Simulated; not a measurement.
# Residual resistivity of an alloy: Pt(111) with 4 layers of random Pt-V, 2x2, part 2 of 2

Wanted: resistance against the alloy's length, first Pt(111) with 4 layers of random Pt-V, 2x2.

unnamed code; plane-wave DFT, PBE, PAW files; ballistic transport by layer matching (Landauer), zero bias; PAW set soft_1.

So far. Step 2 (With 4 alloy layers): Over the solved energies the transmission per spin lies between 1.76 and 1.90, out of 6.85 channels of the lead on average (up to 7.34). The log calls the step of a lead's potential too much.

## (3) With 8 alloy layers

System of this step: Pt(111) with 8 layers of random Pt-V, 2x2. The cell holds 56 atoms: 48 Pt and 8 V. Its edges and angles: a = 5.546 Å, b = 5.546 Å, c = 31.740 Å, α = 87.5°, β = 92.5°, γ = 120.0°. It derives from Pt. Regions: lead, 24 atoms (24 Pt); scattering region, 32 atoms (24 Pt and 8 V). The structure is stacked along c, and the current runs across the ab planes.

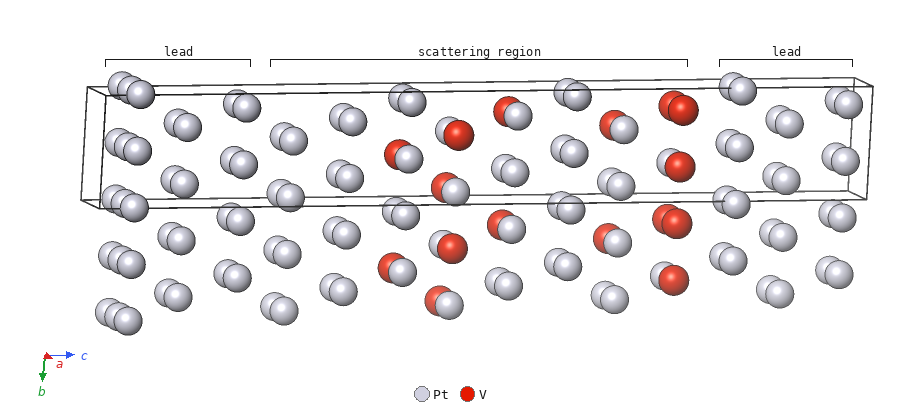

The cell of this step (platinum light grey, vanadium red). 1×2×1 cells are drawn. Some periodic images of atoms are drawn too.

Contents of input.yaml:

```yaml
crystal:
  lattice:
    - [5.5462627489, 0.0, 0.0]
    - [-2.7731313745, 4.8032044366, 0.0]
    - [-1.3865656872, 0.8005340728, 31.6995319999]
  atoms:
    - { symbol: Pt, position: [0.005952381, 0.994047619, 0.0357142857] }
    - { symbol: Pt, position: [0.005952381, 0.494047619, 0.0357142857] }
    - { symbol: Pt, position: [0.505952381, 0.994047619, 0.0357142857] }
    - { symbol: Pt, position: [0.505952381, 0.494047619, 0.0357142857] }
    - { symbol: Pt, position: [0.1845238095, 0.3154761905, 0.1071428571] }
    - { symbol: Pt, position: [0.1845238095, 0.8154761905, 0.1071428571] }
    - { symbol: Pt, position: [0.6845238095, 0.3154761905, 0.1071428571] }
    - { symbol: Pt, position: [0.6845238095, 0.8154761905, 0.1071428571] }
    - { symbol: Pt, position: [0.3630952381, 0.1369047619, 0.1785714286] }
    - { symbol: Pt, position: [0.3630952381, 0.6369047619, 0.1785714286] }
    - { symbol: Pt, position: [0.8630952381, 0.1369047619, 0.1785714286] }
    - { symbol: Pt, position: [0.8630952381, 0.6369047619, 0.1785714286] }
    - { symbol: Pt, position: [0.0416666667, 0.9583333333, 0.25] }
    - { symbol: Pt, position: [0.0416666667, 0.4583333333, 0.25] }
    - { symbol: Pt, position: [0.5416666667, 0.9583333333, 0.25] }
    - { symbol: Pt, position: [0.5416666667, 0.4583333333, 0.25] }
    - { symbol: Pt, position: [0.2202380952, 0.2797619048, 0.3214285714] }
    - { symbol: Pt, position: [0.2202380952, 0.7797619048, 0.3214285714] }
    - { symbol: Pt, position: [0.7202380952, 0.2797619048, 0.3214285714] }
    - { symbol: Pt, position: [0.7202380952, 0.7797619048, 0.3214285714] }
    - { symbol: Pt, position: [0.3988095238, 0.1011904762, 0.3928571429] }
    - { symbol: V, position: [0.3988095238, 0.6011904762, 0.3928571429] }
    - { symbol: Pt, position: [0.8988095238, 0.1011904762, 0.3928571429] }
    - { symbol: Pt, position: [0.8988095238, 0.6011904762, 0.3928571429] }
    - { symbol: V, position: [0.0773809524, 0.9226190476, 0.4642857143] }
    - { symbol: Pt, position: [0.0773809524, 0.4226190476, 0.4642857143] }
    - { symbol: Pt, position: [0.5773809524, 0.9226190476, 0.4642857143] }
    - { symbol: V, position: [0.5773809524, 0.4226190476, 0.4642857143] }
    - { symbol: V, position: [0.255952381, 0.244047619, 0.5357142857] }
    - { symbol: Pt, position: [0.255952381, 0.744047619, 0.5357142857] }
    - { symbol: Pt, position: [0.755952381, 0.244047619, 0.5357142857] }
    - { symbol: Pt, position: [0.755952381, 0.744047619, 0.5357142857] }
    - { symbol: Pt, position: [0.4345238095, 0.0654761905, 0.6071428571] }
    - { symbol: Pt, position: [0.4345238095, 0.5654761905, 0.6071428571] }
    - { symbol: Pt, position: [0.9345238095, 0.0654761905, 0.6071428571] }
    - { symbol: Pt, position: [0.9345238095, 0.5654761905, 0.6071428571] }
    - { symbol: Pt, position: [0.1130952381, 0.8869047619, 0.6785714286] }
    - { symbol: V, position: [0.1130952381, 0.3869047619, 0.6785714286] }
    - { symbol: Pt, position: [0.6130952381, 0.8869047619, 0.6785714286] }
    - { symbol: Pt, position: [0.6130952381, 0.3869047619, 0.6785714286] }
    - { symbol: V, position: [0.2916666667, 0.2083333333, 0.75] }
    - { symbol: Pt, position: [0.2916666667, 0.7083333333, 0.75] }
    - { symbol: V, position: [0.7916666667, 0.2083333333, 0.75] }
    - { symbol: V, position: [0.7916666667, 0.7083333333, 0.75] }
    - { symbol: Pt, position: [0.4702380952, 0.0297619048, 0.8214285714] }
    - { symbol: Pt, position: [0.4702380952, 0.5297619048, 0.8214285714] }
    - { symbol: Pt, position: [0.9702380952, 0.0297619048, 0.8214285714] }
    - { symbol: Pt, position: [0.9702380952, 0.5297619048, 0.8214285714] }
    - { symbol: Pt, position: [0.1488095238, 0.8511904762, 0.8928571429] }
    - { symbol: Pt, position: [0.1488095238, 0.3511904762, 0.8928571429] }
    - { symbol: Pt, position: [0.6488095238, 0.8511904762, 0.8928571429] }
    - { symbol: Pt, position: [0.6488095238, 0.3511904762, 0.8928571429] }
    - { symbol: Pt, position: [0.3273809524, 0.1726190476, 0.9642857143] }
    - { symbol: Pt, position: [0.3273809524, 0.6726190476, 0.9642857143] }
    - { symbol: Pt, position: [0.8273809524, 0.1726190476, 0.9642857143] }
    - { symbol: Pt, position: [0.8273809524, 0.6726190476, 0.9642857143] }
kpoints:
  mp_grid: { grid: [5, 5, 1] }
hamiltonian:
  xc: pbe
  pseudopotentials: { kind: paw, paw: { folder: soft_1 } }
scf:
  occupations: { method: fermi_dirac, width: 0.1 }
output:
  transmission:
    leads: [[0, 4]]
    kmesh: [10, 10]
    e_range: [-0.05, 0.05]
    de: 0.05
  write_potential: true
  write_density: true
  volumetric_format: npy
```

Command:

```
$ dft run input.yaml --threads 4 --pin off --max-ram 15360MiB --backend cpu --events-out ev --progress --plain --runs-dir out
```

Numbers of over 12 decimals in the logs are rounded to 6 here.

Log:

```text
[...]
Crystal: 56 atoms, lattice volume = 844.470 Å³
Basis set: ecut = 420 eV, 16521 PW (Γ)
Bands: 581, of which v1, the nominal top of the filled ones, is band 484 counted from 1 (483 counted from 0)
Symmetry: 1 space group operations
[...]
k-points: 13 of 25 (time reversal used)
[...]
SCF iter   1: F=—  HF=-624746.641879 eV  |F-HF|=—  |Δ(HF+E_count)|=         —  Δρ=4.40e-1  dr2=1.58e4  ethr=3.10e-3  ⟨swp⟩=5.0  Hψ=22022  notcnv=0  defer=185
[...]
SCF iter  16: F=-624495.417954 eV  HF=-624495.417954 eV  |F-HF|=2.90e-8  |Δ(HF+E_count)|=   1.86e-9  Δρ=4.29e-7  dr2=2.93e-8  ethr=1.03e-11  ⟨swp⟩=7.9  Hψ=22720  notcnv=0
SCF 1 converged in 16 iterations: F = -624495.417954 eV  dr2 = 2.93e-8
[...]
transmission: 300 of 2964 steps passed
transmission: 594 of 2964 steps passed
[...]
transmission: 2964 of 2964 steps passed
SCF converged after 16 iterations
Free energy (F): -624495.417954 eV
[...]
Internal energy: -624492.765469 eV  (E = F + TS)
E sigma→0 (E₀):  -624494.091711 eV
Entropy (-TS):   -2.652485 eV (-47.366 meV/atom)
Fermi energy:    22.287093 eV
[...]
--- Band table (eV; the first three rows and the last of 13) ---
  k-point 0: bands = [... 480 lower, 22.4563, 22.4609, 22.5030, 22.5104, 22.5179, 22.5469, 22.5713, 22.5879, ... 93 higher]
  k-point 1: bands = [... 480 lower, 22.2537, 22.2647, 22.2933, 22.3178, 22.3393, 22.4120, 22.4220, 22.4650, ... 93 higher]
  k-point 2: bands = [... 480 lower, 22.2214, 22.2491, 22.2680, 22.2778, 22.3074, 22.3370, 22.3494, 22.3831, ... 93 higher]
  k-point 12: bands = [... 480 lower, 22.1591, 22.1915, 22.2259, 22.2611, 22.2901, 22.3030, 22.3248, 22.3623, ... 93 higher]
--- Transmission ---
  basis      : 241 plane waves across, 57 finite elements along
  points     : 52, standing for a mesh of 10 x 10
[...]
channels       : 6.890000e0 a spin
[...]
junction   : crystal 0 to crystal 0, 2.96 to 32.40 Å
    transmission   : 1.370910e0 a spin
[...]
```

The job ended after 16 min (4 threads of Intel Xeon Platinum 8375C at 2.90GHz (Ice Lake), shared host; peak memory 9.5 GiB; 57 min of CPU time).

This step gave:

- free energy: -624495.4180 eV
- energy at zero smearing: -624494.0917 eV
- Fermi energy: 22.29 eV
- transmission per spin nearest the Fermi level: 1.371
- open channels per spin nearest the Fermi level: 6.89
- step of the lead's potential: 24.8 meV

Per spin. The transmission, zone mean by energy, zero at the Fermi level:

| energy (eV) | transmission, zone mean |
| --- | --- |
| -0.0500 | 1.42 |
| 0.0000 | 1.37 |
| 0.0500 | 1.42 |

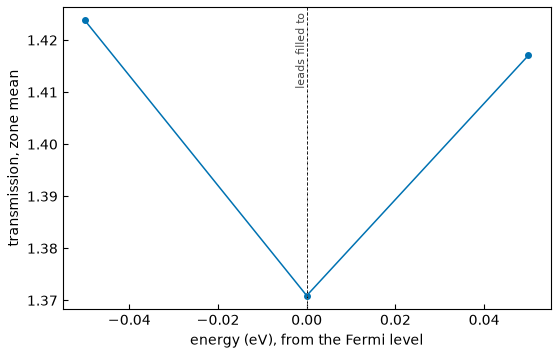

Transmission, zone mean against energy.

Over the solved energies the transmission per spin lies between 1.37 and 1.42, out of 6.73 channels of the lead on average (up to 7.04).

## (4) With 12 alloy layers

System of this step: Pt(111) with 12 layers of random Pt-V, 2x2. The cell holds 72 atoms: 60 Pt and 12 V. Cell: a = 5.546 Å, b = 5.546 Å, c = 40.757 Å, α = 90.0°, β = 90.0°, γ = 120.0°. It derives from Pt. Regions: lead, 24 atoms (24 Pt); scattering region, 48 atoms (36 Pt and 12 V). The structure is stacked along c, and the current runs across the ab planes.

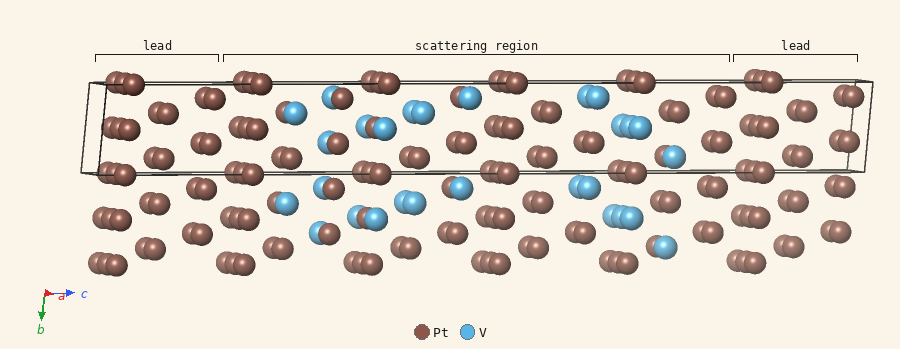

The cell of this step (platinum brown, vanadium blue). 1×2×1 cells are drawn. Some periodic images of atoms are drawn too.

Contents of input.yaml:

```yaml
crystal:
  lattice:
    - [5.5462627489, 0.0, 0.0]
    - [-2.7731313745, 4.8032044366, 0.0]
    - [0.0, 0.0, 40.7565411427]
  atoms:
    - { symbol: Pt, position: [0.0, 0.0, 0.0277777778] }
    - { symbol: Pt, position: [0.0, 0.5, 0.0277777778] }
    - { symbol: Pt, position: [0.5, 0.0, 0.0277777778] }
    - { symbol: Pt, position: [0.5, 0.5, 0.0277777778] }
    - { symbol: Pt, position: [0.1666666667, 0.3333333333, 0.0833333333] }
    - { symbol: Pt, position: [0.1666666667, 0.8333333333, 0.0833333333] }
    - { symbol: Pt, position: [0.6666666667, 0.3333333333, 0.0833333333] }
    - { symbol: Pt, position: [0.6666666667, 0.8333333333, 0.0833333333] }
    - { symbol: Pt, position: [0.3333333333, 0.1666666667, 0.1388888889] }
    - { symbol: Pt, position: [0.3333333333, 0.6666666667, 0.1388888889] }
    - { symbol: Pt, position: [0.8333333333, 0.1666666667, 0.1388888889] }
    - { symbol: Pt, position: [0.8333333333, 0.6666666667, 0.1388888889] }
    - { symbol: Pt, position: [0.0, 0.0, 0.1944444444] }
    - { symbol: Pt, position: [0.0, 0.5, 0.1944444444] }
    - { symbol: Pt, position: [0.5, 0.0, 0.1944444444] }
    - { symbol: Pt, position: [0.5, 0.5, 0.1944444444] }
    - { symbol: Pt, position: [0.1666666667, 0.3333333333, 0.25] }
    - { symbol: Pt, position: [0.1666666667, 0.8333333333, 0.25] }
    - { symbol: V, position: [0.6666666667, 0.3333333333, 0.25] }
    - { symbol: Pt, position: [0.6666666667, 0.8333333333, 0.25] }
    - { symbol: V, position: [0.3333333333, 0.1666666667, 0.3055555556] }
    - { symbol: V, position: [0.3333333333, 0.6666666667, 0.3055555556] }
    - { symbol: Pt, position: [0.8333333333, 0.1666666667, 0.3055555556] }
    - { symbol: Pt, position: [0.8333333333, 0.6666666667, 0.3055555556] }
    - { symbol: Pt, position: [0.0, 0.0, 0.3611111111] }
    - { symbol: V, position: [0.0, 0.5, 0.3611111111] }
    - { symbol: Pt, position: [0.5, 0.0, 0.3611111111] }
    - { symbol: Pt, position: [0.5, 0.5, 0.3611111111] }
    - { symbol: V, position: [0.1666666667, 0.3333333333, 0.4166666667] }
    - { symbol: Pt, position: [0.1666666667, 0.8333333333, 0.4166666667] }
    - { symbol: V, position: [0.6666666667, 0.3333333333, 0.4166666667] }
    - { symbol: Pt, position: [0.6666666667, 0.8333333333, 0.4166666667] }
    - { symbol: Pt, position: [0.3333333333, 0.1666666667, 0.4722222222] }
    - { symbol: Pt, position: [0.3333333333, 0.6666666667, 0.4722222222] }
    - { symbol: V, position: [0.8333333333, 0.1666666667, 0.4722222222] }
    - { symbol: Pt, position: [0.8333333333, 0.6666666667, 0.4722222222] }
    - { symbol: Pt, position: [0.0, 0.0, 0.5277777778] }
    - { symbol: Pt, position: [0.0, 0.5, 0.5277777778] }
    - { symbol: Pt, position: [0.5, 0.0, 0.5277777778] }
    - { symbol: Pt, position: [0.5, 0.5, 0.5277777778] }
    - { symbol: Pt, position: [0.1666666667, 0.3333333333, 0.5833333333] }
    - { symbol: Pt, position: [0.1666666667, 0.8333333333, 0.5833333333] }
    - { symbol: Pt, position: [0.6666666667, 0.3333333333, 0.5833333333] }
    - { symbol: Pt, position: [0.6666666667, 0.8333333333, 0.5833333333] }
    - { symbol: V, position: [0.3333333333, 0.1666666667, 0.6388888889] }
    - { symbol: Pt, position: [0.3333333333, 0.6666666667, 0.6388888889] }
    - { symbol: V, position: [0.8333333333, 0.1666666667, 0.6388888889] }
    - { symbol: Pt, position: [0.8333333333, 0.6666666667, 0.6388888889] }
    - { symbol: Pt, position: [0.0, 0.0, 0.6944444444] }
    - { symbol: V, position: [0.0, 0.5, 0.6944444444] }
    - { symbol: Pt, position: [0.5, 0.0, 0.6944444444] }
    - { symbol: V, position: [0.5, 0.5, 0.6944444444] }
    - { symbol: Pt, position: [0.1666666667, 0.3333333333, 0.75] }
    - { symbol: Pt, position: [0.1666666667, 0.8333333333, 0.75] }
    - { symbol: Pt, position: [0.6666666667, 0.3333333333, 0.75] }
    - { symbol: V, position: [0.6666666667, 0.8333333333, 0.75] }
    - { symbol: Pt, position: [0.3333333333, 0.1666666667, 0.8055555556] }
    - { symbol: Pt, position: [0.3333333333, 0.6666666667, 0.8055555556] }
    - { symbol: Pt, position: [0.8333333333, 0.1666666667, 0.8055555556] }
    - { symbol: Pt, position: [0.8333333333, 0.6666666667, 0.8055555556] }
    - { symbol: Pt, position: [0.0, 0.0, 0.8611111111] }
    - { symbol: Pt, position: [0.0, 0.5, 0.8611111111] }
    - { symbol: Pt, position: [0.5, 0.0, 0.8611111111] }
    - { symbol: Pt, position: [0.5, 0.5, 0.8611111111] }
    - { symbol: Pt, position: [0.1666666667, 0.3333333333, 0.9166666667] }
    - { symbol: Pt, position: [0.1666666667, 0.8333333333, 0.9166666667] }
    - { symbol: Pt, position: [0.6666666667, 0.3333333333, 0.9166666667] }
    - { symbol: Pt, position: [0.6666666667, 0.8333333333, 0.9166666667] }
    - { symbol: Pt, position: [0.3333333333, 0.1666666667, 0.9722222222] }
    - { symbol: Pt, position: [0.3333333333, 0.6666666667, 0.9722222222] }
    - { symbol: Pt, position: [0.8333333333, 0.1666666667, 0.9722222222] }
    - { symbol: Pt, position: [0.8333333333, 0.6666666667, 0.9722222222] }
kpoints:
  mp_grid: { grid: [5, 5, 1] }
hamiltonian:
  xc: pbe
  pseudopotentials: { kind: paw, paw: { folder: soft_1 } }
scf:
  occupations: { method: fermi_dirac, width: 0.1 }
output:
  transmission:
    leads: [[0, 4]]
    kmesh: [10, 10]
    e_range: [-0.05, 0.05]
    de: 0.05
  write_potential: true
  write_density: true
  volumetric_format: npy
```

Log:

```text
[...]
Crystal: 72 atoms, lattice volume = 1085.747 Å³
Basis set: ecut = 420 eV, 21305 PW (Γ)
Bands: 742, of which v1, the nominal top of the filled ones, is band 618 counted from 1 (617 counted from 0)
Symmetry: 1 space group operations
[...]
k-points: 13 of 25 (time reversal used)
[...]
SCF iter   1: F=—  HF=-786776.647326 eV  |F-HF|=—  |Δ(HF+E_count)|=         —  Δρ=4.66e-1  dr2=2.92e4  ethr=3.10e-3  ⟨swp⟩=4.8  Hψ=27660  notcnv=0  defer=100
[...]
SCF iter  15: F=-786447.068252 eV  HF=-786447.068252 eV  |F-HF|=5.37e-8  |Δ(HF+E_count)|=   3.20e-8  Δρ=1.04e-6  dr2=5.67e-8  ethr=8.09e-12  ⟨swp⟩=7.4  Hψ=27109  notcnv=0
SCF 1 converged in 15 iterations: F = -786447.068252 eV  dr2 = 5.67e-8
[...]
transmission: 381 of 3796 steps passed
transmission: 761 of 3796 steps passed
[...]
transmission: 3796 of 3796 steps passed
SCF converged after 15 iterations
Free energy (F): -786447.068252 eV
[...]
Internal energy: -786443.697306 eV  (E = F + TS)
E sigma→0 (E₀):  -786445.382779 eV
Entropy (-TS):   -3.370946 eV (-46.819 meV/atom)
Fermi energy:    22.105722 eV
[...]
--- Band table (eV; the first three rows and the last of 13) ---
  k-point 0: bands = [... 614 lower, 22.2992, 22.3110, 22.3347, 22.3393, 22.3452, 22.3688, 22.3988, 22.4083, ... 120 higher]
  k-point 1: bands = [... 614 lower, 22.1284, 22.1466, 22.1695, 22.1961, 22.2014, 22.2170, 22.2566, 22.2703, ... 120 higher]
  k-point 2: bands = [... 614 lower, 22.0207, 22.0332, 22.0520, 22.0667, 22.0770, 22.1032, 22.1152, 22.1408, ... 120 higher]
  k-point 12: bands = [... 614 lower, 22.0231, 22.0592, 22.0707, 22.0887, 22.0995, 22.1307, 22.1340, 22.1563, ... 120 higher]
--- Transmission ---
  basis      : 241 plane waves across, 73 finite elements along
  points     : 52, standing for a mesh of 10 x 10
[...]
channels       : 6.890000e0 a spin
[...]
junction   : crystal 0 to crystal 0, 0.70 to 39.19 Å
    transmission   : 1.221296e0 a spin
[...]
```

The job ended after 29 min (4 threads; peak memory 8.3 GiB; 1.5 h of CPU time).

This step gave:

| Property | Result |
| --- | --- |
| free energy | -786447.0683 eV |
| energy at zero smearing | -786445.3828 eV |
| Fermi energy | 22.11 eV |
| transmission per spin nearest the Fermi level | 1.221 |
| step of the lead's potential | 14.1 meV |

Per spin. Table of transmission, zone mean by energy, zero at the Fermi level:

| energy (eV) | transmission, zone mean |
| --- | --- |
| -0.0500 | 1.19 |
| 0.0000 | 1.22 |
| 0.0500 | 1.15 |

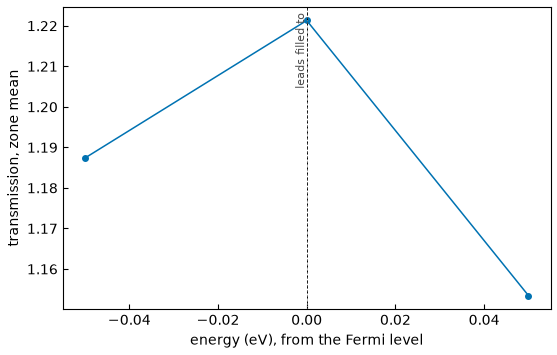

Transmission, zone mean, plotted against energy.

Over the solved energies the transmission per spin lies between 1.15 and 1.22, out of 6.71 channels of the lead on average (up to 7.04).

## (5) Resistance against length

This step: plane-wave DFT, PBE, PAW files; ballistic transport by layer matching (Landauer), zero bias; residual resistivity from the slope of the area resistance, atoms on the host's lattice; PAW set soft_1.

This step gave:

| Property | Result |
| --- | --- |
| resistivity | 54.92 µΩ cm |
| intercept | 0.9087 fΩ m² |
| scatter about the fit | 0.02465 fΩ m² |

Resistance, by row:

| run | length (Å) | T | channels N | RA (fΩ m²) |
| --- | --- | --- | --- | --- |
| n4 | 9.057 | 1.819 | 6.853 | 1.389 |
| n8 | 18.11 | 1.404 | 6.733 | 1.938 |
| n12 | 27.17 | 1.187 | 6.713 | 2.384 |

The area resistance by length of the alloy:

| length of the alloy (Å) | area resistance (fΩ m²) |
| --- | --- |
| 9.06 | 1.39 |
| 18.11 | 1.94 |
| 27.17 | 2.38 |

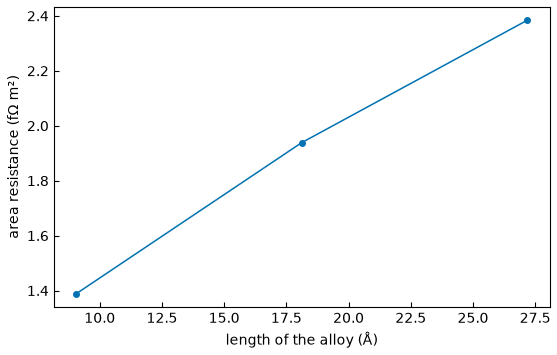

Area resistance, plotted against length of the alloy.

The area resistance goes from 1.4 to 2.4 fΩ m² between 9.1 and 27.2 Å, a slope of 55 µΩ cm.

By hand from the end points: (2.384 − 1.389) fΩ m² / (27.17 − 9.06) Å = 55 µΩ cm, since 1 fΩ m² per Å is 1000 µΩ cm.

## (6) Outcome

| Item | Value |
| --- | --- |
| resistivity from the slope | 54.9 µΩ cm |
| area resistance over 9.06 Å | 1.39 fΩ m² |
| area resistance over 18.1 Å | 1.94 fΩ m² |
| area resistance over 27.2 Å | 2.38 fΩ m² |

What this shows: The slope gives 55 µΩ cm. The points scatter by 0.025 fΩ m² about the line, with one random draw a length in a 2x2 cell, so the slope is a rough value. The lead's own channel count moves between the runs (6.85, 6.73 and 6.71), which shifts RA and the slope too. Read with a model of isotropic scattering on a spherical Fermi surface and the lead's 2.0×10¹⁵ S/m², this slope means a mean free path near 6.9 Å; over these lengths the model's slope is within 3 % of its bulk resistivity. The atoms sit on the host's lattice, so scattering by size misfit is left out. Spin-orbit coupling is left out, which matters for Pt. A lead's potential steps by up to 40 meV from period to period, which the log calls too much, so longer leads could move the result.

[Logs are printed without paths, hosts, clocks, repeated set-up lines and the standing remarks that a program may print on its own settings, such as how far it seeks lower states.]

[Hosts, paths, dates, database ids (printed as entryN), source tags and the programs' standing remarks are cut or masked in the printed files.]
